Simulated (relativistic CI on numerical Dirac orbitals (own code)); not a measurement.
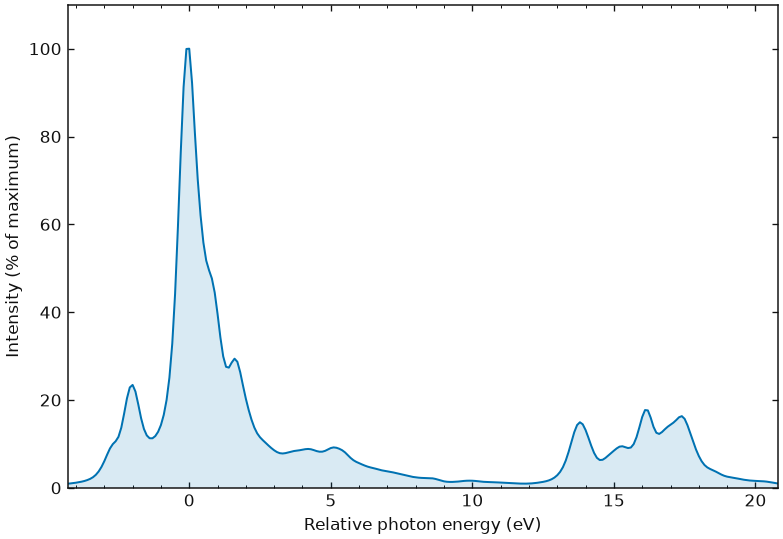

L₂,₃ X-ray absorption of nominal Co⁴⁺ (d⁵) with Δ = 2.8, U_dd = 7, U_pd = 8, 10Dq = 1.4 (ligand 1.4), V(eg) = 1.65, V(t2g) = −0.83 eV, final-state hopping scaled by 0.8. Charge-transfer multiplet model of a cubic metal–ligand cluster, up to 2 ligand holes (L), atomic integrals computed for Dirac–Coulomb–Breit ions and scaled by 0.9, 300 K, Voigt broadening (Lorentzian 0.4 eV, Gaussian 0.3 eV). Energies are counted from the highest peak in the lower part of the range.

What does the figure show?

Answer. The main maxima lie at −2.0 eV (23), 0.0 eV (100), 1.6 eV (29), 4.2 eV (9), 5.1 eV (9), 13.8 eV (15), 16.1 eV (18) and 17.4 eV (16), heights in % of the largest. The features below about 12 eV belong to the L₃ edge, those above mostly to the L₂ edge. The ground state is 85 % d⁵ and 15 % d⁶L, with 5.16 d electrons and S = 2.50.
